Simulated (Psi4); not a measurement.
**Single-point calculation of OF₂**

System: OF₂ (oxygen difluoride), SMILES FOF.
Method: CEPA(0)/def2-TZVPP, RHF (Psi4 1.11).

The atoms were displaced at random from an optimised geometry.

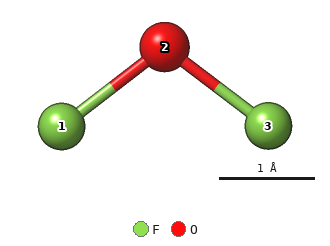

The input geometry (ball-and-stick view, seen on its broad side; atoms are numbered from 1 in the order of the input).

### Input (job.json)
```
{
  "schema_name": "qcschema_input",
  "schema_version": 1,
  "molecule": {
    "schema_name": "qcschema_molecule",
    "schema_version": 2,
    "symbols": ["F", "O", "F"],
    "geometry": [1.83986948, -0.58783144, 0.93427115, 0.03413034, 1.07196982, 0.0926665, -1.78421327, -0.43106354, -1.00913832],
    "molecular_charge": 0,
    "molecular_multiplicity": 1
  },
  "driver": "energy",
  "model": {
    "method": "cepa(0)",
    "basis": "def2-TZVPP"
  },
  "keywords": {
    "scf_type": "cd",
    "freeze_core": true
  }
}
```

Machine: 1 thread of Intel Xeon @ 2.50GHz (Skylake/Cascade Lake), 64 GiB of memory available, shared host.

Command:
```bash
psi4 --qcschema job.json -n 1 --memory 1600MB
```

### The program's output
```
Psi4 1.11 release

   => Loading Basis Set <=

    Name: DEF2-TZVPP
    Role: ORBITAL
    Keyword: BASIS

         ---------------------------------------------------------
                                   SCF
                              RHF Reference
                        1 Threads,   1525 MiB Core
         ---------------------------------------------------------

  ==> Geometry <==

    Molecular point group: cs
    Full point group: Cs

    Geometry (in Bohr), charge = 0, multiplicity = 1:

       Center              X                  Y                   Z               Mass
    ------------   -----------------  -----------------  -----------------  -----------------
         F            2.036182105304    -0.548232460974     0.000000000000    18.998403162730
         O            0.047389015848     1.115688961047     0.000000000000    15.994914619570
         F           -2.076079314343    -0.391075412488     0.000000000000    18.998403162730

  Running in cs symmetry.

  Rotational constants: A =      2.12409  B =      0.37421  C =      0.31816 [cm^-1]
  Rotational constants: A =  63678.57978  B =  11218.39918  C =   9538.05797 [MHz]
  Nuclear repulsion =   75.101844465230528

  Charge       = 0
  Multiplicity = 1
  Electrons    = 26
  Nalpha       = 13
  Nbeta        = 13

  ==> Algorithm <==

  SCF Algorithm Type is CD.
  DIIS enabled.
  MOM disabled.
  Fractional occupation disabled.
  Guess Type is SAD.
  Energy threshold   = 1.00e-08
  Density threshold  = 1.00e-08
  Integral threshold = 1.00e-12

  ==> Primary Basis <==

  Basis Set: DEF2-TZVPP
    Blend: DEF2-TZVPP
    Number of shells: 33
    Number of basis functions: 93
    Number of Cartesian functions: 108
    Spherical Harmonics?: true
    Max angular momentum: 3

  ==> Integral Setup <==

  ==> CDJK: Cholesky-decomposed J/K Matrices <==

    J tasked:                     Yes
    K tasked:                     Yes
    wK tasked:                     No
    Integrals threads:              1
    Memory [MiB]:                1144
    Algorithm:                   Core
    Integral Cache:              NONE
    Schwarz Cutoff:             1E-12
    Cholesky tolerance:      1.00E-04
    No. Cholesky vectors:         480

  Minimum eigenvalue in the overlap matrix is 5.4277051385E-03.
  Reciprocal condition number of the overlap matrix is 1.1880253513E-03.
    Using symmetric orthogonalization.

  ==> Pre-Iterations <==

  SCF Guess: Superposition of Atomic Densities via on-the-fly atomic UHF (no occupation information).

   -------------------------
    Irrep   Nso     Nmo
   -------------------------
     A'        63      63
     A"        30      30
   -------------------------
    Total      93      93
   -------------------------

  ==> Iterations <==

                        Total Energy        Delta E     RMS |[F,P]|

   @RHF iter SAD:  -272.80318771560968   -2.72803e+02   0.00000e+00
   @RHF iter   1:  -273.50011832624057   -6.96931e-01   6.67924e-03 ADIIS/DIIS
   @RHF iter   2:  -273.55063412379252   -5.05158e-02   4.48730e-03 ADIIS/DIIS
   @RHF iter   3:  -273.57729504765530   -2.66609e-02   9.22139e-04 ADIIS/DIIS
   @RHF iter   4:  -273.57888328351726   -1.58824e-03   2.70329e-04 ADIIS/DIIS
   @RHF iter   5:  -273.57909328317578   -2.10000e-04   6.86456e-05 DIIS
   @RHF iter   6:  -273.57911444977105   -2.11666e-05   2.30467e-05 DIIS
   @RHF iter   7:  -273.57911758749793   -3.13773e-06   5.81312e-06 DIIS
   @RHF iter   8:  -273.57911776956513   -1.82067e-07   9.82571e-07 DIIS
   @RHF iter   9:  -273.57911777465091   -5.08578e-09   2.29277e-07 DIIS
   @RHF iter  10:  -273.57911777499356   -3.42652e-10   8.65392e-08 DIIS
   @RHF iter  11:  -273.57911777503921   -4.56453e-11   4.40309e-08 DIIS
   @RHF iter  12:  -273.57911777504637   -7.16227e-12   1.28208e-08 DIIS
   @RHF iter  13:  -273.57911777504762   -1.25056e-12   3.39648e-09 DIIS
  Energy and wave function converged.

  ==> Post-Iterations <==

    Orbital Energies [Eh]
    ---------------------

    Doubly Occupied:

       1Ap   -26.399467     2Ap   -26.398504     3Ap   -20.814819
       4Ap    -1.771285     5Ap    -1.643475     6Ap    -1.276001
       1App   -0.829415     7Ap    -0.812763     8Ap    -0.811293
       2App   -0.725391     9Ap    -0.682035    10Ap    -0.652197
       3App   -0.571378

    Virtual:

      11Ap     0.148951    12Ap     0.194667    13Ap     0.505214
      14Ap     0.546490    15Ap     0.555968     4App    0.556687
      16Ap     0.682657    17Ap     0.690427     5App    0.736325
       6App    0.741331    18Ap     0.750441    19Ap     0.839349
      20Ap     0.995978    21Ap     1.120021    22Ap     1.539835
       7App    1.556499     8App    1.574901    23Ap     1.999003
      24Ap     2.054359     9App    2.200446    10App    2.230991
      25Ap     2.265716    26Ap     2.319066    27Ap     2.409558
      11App    2.524571    28Ap     2.643198    12App    2.679004
      29Ap     2.745884    30Ap     2.825716    13App    2.973526
      31Ap     3.001691    32Ap     3.250076    33Ap     3.319662
      14App    3.569046    34Ap     3.596415    15App    3.628331
      35Ap     3.718708    36Ap     3.907944    37Ap     4.004005
      38Ap     4.689698    39Ap     4.776511    16App    5.383213
      40Ap     5.432467    17App    5.496097    41Ap     5.506321
      18App    5.514319    42Ap     5.951060    43Ap     6.182037
      19App    6.651388    20App    6.680041    44Ap     6.752072
      45Ap     6.984236    46Ap     7.204578    21App    7.324745
      22App    7.335260    47Ap     7.335519    48Ap     7.337027
      23App    7.337079    49Ap     7.391091    50Ap     7.423913
      24App    7.423985    25App    7.742876    51Ap     7.787387
      52Ap     7.803330    26App    7.865084    53Ap     8.601113
      54Ap     8.619453    27App    8.806104    28App    8.808858
      55Ap     8.821376    56Ap     8.870222    57Ap     9.135604
      29App    9.166025    30App    9.171966    58Ap     9.283552
      59Ap    10.087665    60Ap    10.135713    61Ap    44.633414
      62Ap    58.561487    63Ap    58.587104

    Final Occupation by Irrep:
             Ap   App
    DOCC [    10,    3 ]
    NA   [    10,    3 ]
    NB   [    10,    3 ]

  @RHF Final Energy:  -273.57911777504762

   => Energetics <=

    Nuclear Repulsion Energy =             75.1018444652305277
    One-Electron Energy =                -530.5858759582572475
    Two-Electron Energy =                 181.9049137179790705
    Total Energy =                       -273.5791177750476209

Computation Completed

Properties will be evaluated at   0.000000,   0.000000,   0.000000 [a0]

Properties computed using the SCF density matrix

 Multipole Moments:

 ------------------------------------------------------------------------------------
     Multipole            Electronic (a.u.)      Nuclear  (a.u.)        Total (a.u.)
 ------------------------------------------------------------------------------------

 L = 1.  Multiply by 2.5417464519 to convert [e a0] to [Debye]
 Dipole X            :         -0.0082938            0.0200372            0.0117435
 Dipole Y            :         -0.3317382            0.4717408            0.1400027
 Dipole Z            :          0.0000000            0.0000000            0.0000000
 Magnitude           :                                                    0.1404943

 ------------------------------------------------------------------------------------

	total time  =          4 seconds =       0.07 minutes
 MINTS: Wrapper to libmints.

   Calculation information:
      Number of threads:                 1
      Number of atoms:                   3
      Number of AO shells:              33
      Number of SO shells:              33
      Number of primitives:             60
      Number of atomic orbitals:       108
      Number of basis functions:        93

      Number of irreps:                  2
      Integral cutoff                 1.00e-12
      Number of functions per irrep: [  63   30 ]

 OEINTS: Overlap, kinetic, potential, dipole, and quadrupole integrals
         stored in file 35.

      Computing two-electron integrals...done
      Computed 4481274 non-zero two-electron integrals.
        Stored in file 33.

        ==> Transform all two-electron integrals <==

	Presorting SO-basis two-electron integrals.
	Sorting File: SO Ints (nn|nn) nbuckets = 1
	Constructing frozen core operators
	Starting first half-transformation.
	Sorting half-transformed integrals.
	First half integral transformation complete.
	Starting second half-transformation.
	Two-electron integral transformation complete.

	total time  =          2 seconds =       0.03 minutes

        **********************************************************
        *                                                        *
        *                   CCSD Integral Sort                   *
        *                                                        *
        **********************************************************

        CC integral sort will use                    480.54 mb

        Number of (ab|cd) temporary files:                2
        Number of (ab|ci) temporary files:                3
        Starting temporary file number:                 270

        Initial sort........done.

        Sort (IJ|KL)........done.
        Sort (IJ|KA) 1/2....done.
        Sort (IJ|KA) 2/2....done.
        Sort (IA|JB)........done.
        Sort (IJ|AB)........done.
        Sort (IA|BC) 1/3....done.
        Sort (IA|BC) 2/3....done.
        Sort (IA|BC) 3/3....done.
        Sort (AB|CD) 1/2....done.
        Sort (AB|CD) 2/2....done.

	total time  =          2 seconds =       0.03 minutes

        *******************************************************
        *                                                     *
        *                       CEPA(0)                       *
        *        Coupled Electron Pair Approximation          *
        *                  (Linearized CCSD)                  *
        *                                                     *
        *                                                     *
        *******************************************************

  ==> Input parameters <==

        Freeze core orbitals?                 yes
        Use frozen natural orbitals?           no
        r_convergence:                  1.000e-07
        e_convergence:                  1.000e-06
        Number of DIIS vectors:                 8
        Number of frozen core orbitals:         3
        Number of active occupied orbitals:    10
        Number of active virtual orbitals:     80
        Number of frozen virtual orbitals:      0

  ==> Memory <==

        available memory =                           1525.88 mb
        minimum memory requirements for QCISD =        14.77 mb
        (T) algorithm:                                 10.42 mb (low-memory)
        memory requirements for QCISD(T) =             10.42 mb

  ==> Define tiling <==

        v(ab,cd) diagrams will be evaluated in   1 blocks.
        v(ab,ci) diagrams will be evaluated in   1 blocks over ov2.
        v(ab,ci) diagrams will be evaluated in   1 blocks over ov.

  Allocate cpu memory (    94.86 mb).....done.
  Initialize cpu memory..................done.

  Begin CEPA(0) iterations

   Iter  DIIS          Energy       d(Energy)          |d(T)|     time
      0   0 1   -0.7479155692   -0.7479155692    0.3466866829        0
      1   1 1   -0.7446151751    0.0033003941    0.0744908555        0
      2   2 1   -0.7733374302   -0.0287222551    0.0382890214        0
      3   3 1   -0.7781835541   -0.0048461239    0.0222278846        1
      4   4 1   -0.7809414436   -0.0027578896    0.0103310599        0
      5   5 1   -0.7815900985   -0.0006486548    0.0080071151        0
      6   6 1   -0.7821359393   -0.0005458409    0.0048310980        1
      7   7 1   -0.7824100282   -0.0002740889    0.0026701233        0
      8   8 1   -0.7824824722   -0.0000724440    0.0012295379        0
      9   8 2   -0.7824961409   -0.0000136687    0.0007305198        1
     10   8 3   -0.7825004805   -0.0000043396    0.0004140687        0
     11   8 4   -0.7825017577   -0.0000012772    0.0002549048        0
     12   8 5   -0.7825023815   -0.0000006238    0.0001432084        1
     13   8 6   -0.7825025714   -0.0000001899    0.0000875074        0
     14   8 7   -0.7825026453   -0.0000000739    0.0000600586        0
     15   8 8   -0.7825026734   -0.0000000281    0.0000393265        1
     16   8 1   -0.7825026912   -0.0000000177    0.0000219849        0
     17   8 2   -0.7825026958   -0.0000000047    0.0000097421        0
     18   8 3   -0.7825026965   -0.0000000007    0.0000046325        1
     19   8 4   -0.7825026966   -0.0000000002    0.0000021888        0
     20   8 5   -0.7825026966   -0.0000000000    0.0000010709        0
     21   8 6   -0.7825026967   -0.0000000000    0.0000007327        1
     22   8 7   -0.7825026967   -0.0000000000    0.0000004875        0
     23   8 8   -0.7825026967   -0.0000000000    0.0000003117        0
     24   8 1   -0.7825026967   -0.0000000000    0.0000002016        1
     25   8 2   -0.7825026967   -0.0000000000    0.0000001336        0
     26   8 3   -0.7825026967   -0.0000000000    0.0000000916        0

  CEPA(0) iterations converged!

  CEPA(0) variational energy:      -0.782502696657
  CEPA(0) transition energy:       -0.782502691832

        OS SCS-MP2 correlation energy:          -0.667481488504
        SS SCS-MP2 correlation energy:          -0.063893665162
        SCS-MP2 correlation energy:             -0.731375153666
      * SCS-MP2 total energy:                 -274.310492928713

        OS MP2 correlation energy:              -0.556234573753
        SS MP2 correlation energy:              -0.191680995485
        MP2 correlation energy:                 -0.747915569238
      * MP2 total energy:                     -274.327033344286

        OS CEPA(0) correlation energy:          -0.612206974856
        SS CEPA(0) correlation energy:          -0.170295716976
        CEPA(0) correlation energy:             -0.782502696657
      * CEPA(0) total energy:                 -274.361620471705

  Total time for CEPA(0) iterations:       5.72 s (user)
                                        2.92 s (system)
                                           8 s (total)

  Time per iteration:                   0.22 s (user)
                                        0.11 s (system)
                                        0.31 s (total)

	total time  =          8 seconds =       0.13 minutes

    Psi4 run time: 0:00:17.15
```

### File result.json
```
{
 "driver": "energy",
 "model": {
  "method": "cepa(0)",
  "basis": "def2-TZVPP"
 },
 "success": true,
 "return_result": -274.36162047170495,
 "properties": {
  "calcinfo_nbasis": 93,
  "calcinfo_nmo": 93,
  "calcinfo_nalpha": 13,
  "calcinfo_nbeta": 13,
  "calcinfo_natom": 3,
  "nuclear_repulsion_energy": 75.10184446523053,
  "return_energy": -274.36162047170495,
  "scf_one_electron_energy": -530.5858759582572,
  "scf_two_electron_energy": 181.90491371797907,
  "scf_dipole_moment": [0.011743471527410558, 0.14000266533763345, 0.0],
  "scf_total_energy": -273.5791177750476,
  "scf_iterations": 13,
  "mp2_same_spin_correlation_energy": -0.19168099548519787,
  "mp2_opposite_spin_correlation_energy": -0.5562345737532017,
  "mp2_singles_energy": 0.0,
  "mp2_doubles_energy": -0.7479155692383996,
  "mp2_correlation_energy": -0.7479155692383996,
  "mp2_total_energy": -274.327033344286
 }
}
```

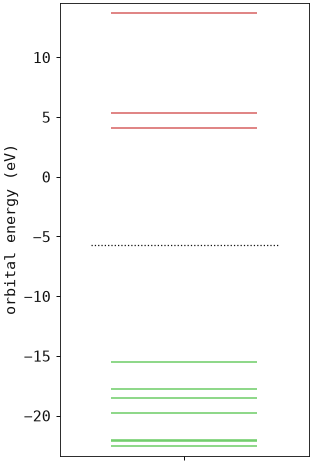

Orbital energies near the frontier (SCF reference); the dotted line parts filled from empty levels, and levels within 0.02 eV of each other stand side by side. Highest filled −15.55 eV, lowest empty 4.05 eV, 19.60 eV apart.

### Key numbers

| quantity | value |
| --- | --- |
| outcome | converged |
| total energy | −274.361620 hartree |
| SCF energy | −273.579118 hartree |
| MP2 energy | −274.327033 hartree |
| correlation energy | −0.782503 hartree |
| basis functions | 93 |
| HOMO of the SCF reference | −15.55 eV |
| LUMO of the SCF reference | 4.05 eV |
| wall time | 19 s |
| peak memory | 0.45 GiB |
